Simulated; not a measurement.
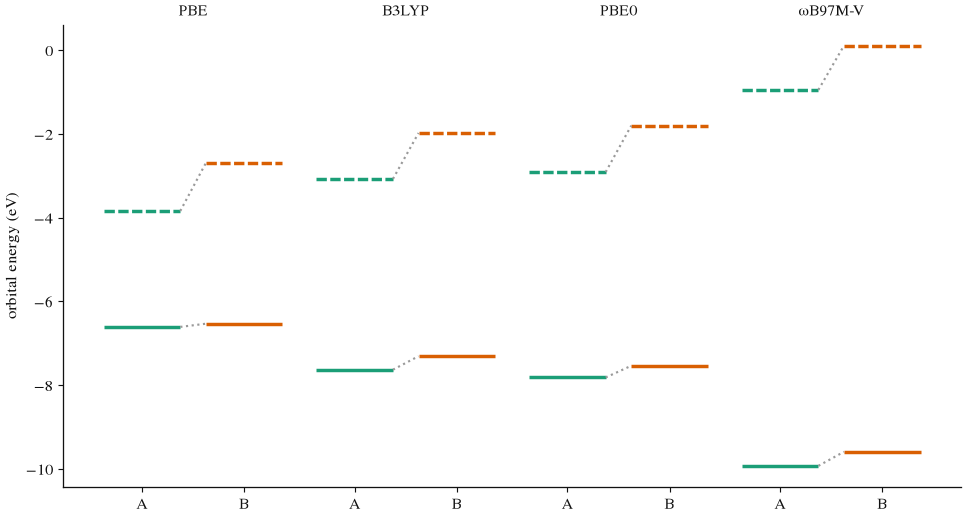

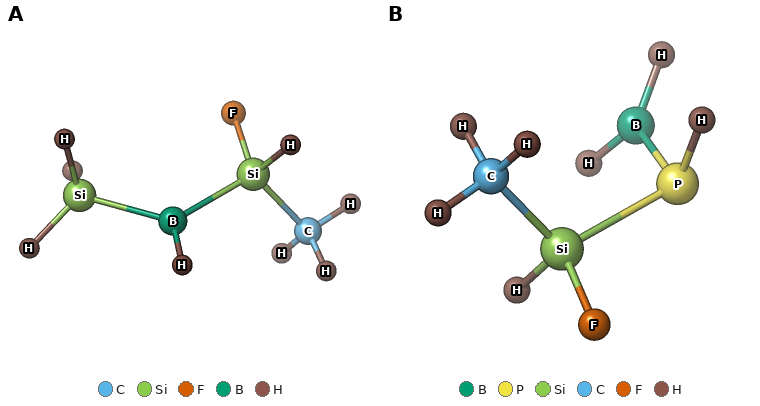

One change: A, CH₈BFSi₂ (SMILES C[Si@@H](F)B[SiH3]), becomes B, CH₇BFPSi (SMILES BP[Si@H](C)F). BSiH₄ (bound through B) on Si is replaced by BPH₃ (bound through P). HOMO (solid) and LUMO (dashed) computed in def2-TZVPP at PBE0-D4/def2-TZVP geometries, both minima by their frequencies, gas phase. Empty levels above zero depend strongly on the basis.

### What does the change do to HOMO and LUMO?

PBE: the HOMO rises by 0.08 eV, the LUMO rises by 1.14 eV, and the separation goes from 2.77 to 3.84 eV. B3LYP: the HOMO rises by 0.32 eV, the LUMO rises by 1.10 eV, and the separation goes from 4.56 to 5.33 eV. PBE0: the HOMO rises by 0.28 eV, the LUMO rises by 1.11 eV, and the separation goes from 4.91 to 5.73 eV. ωB97M-V: the HOMO rises by 0.34 eV, the LUMO rises by 1.06 eV, and the separation goes from 8.98 to 9.70 eV.

### Do the functionals agree on the effect?

They agree on the direction for both levels; the HOMO shift lies between 0.08 and 0.34 eV and the LUMO shift between 1.06 and 1.14 eV, while the separations themselves differ by up to 6.2 eV between functionals.

Known limits of this run: one conformer of each flexible molecule.
